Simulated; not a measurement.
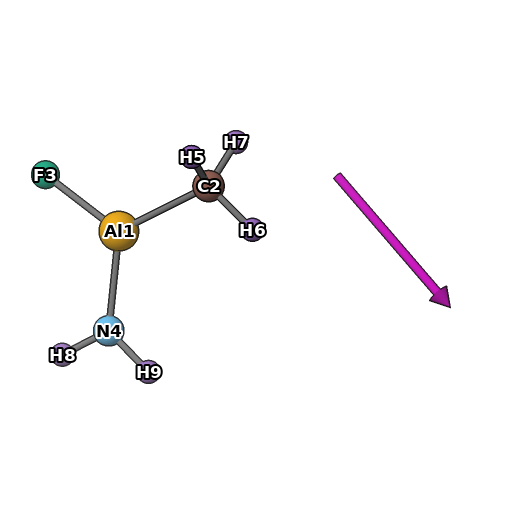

The arrow beside the molecule shows the direction of the dipole moment, from the negative to the positive end (its length means nothing). Computed geometry: PBE0-D4/def2-TZVP optimisation. Method: RKS PBE0-D4/def2-TZVP.

Question: Estimate the dipole moment.

Answer: 2.20 D; it points from the side of F3 to the side of H9 (the outermost atoms at the two ends).

The PBE0-D4/def2-TZVP vibrational analysis behind this (9 atoms in its input) took 75 s (wall time) on 4 threads of Intel Xeon at 2.7 GHz. The host was shared, so the time is rough. The program was a development build.
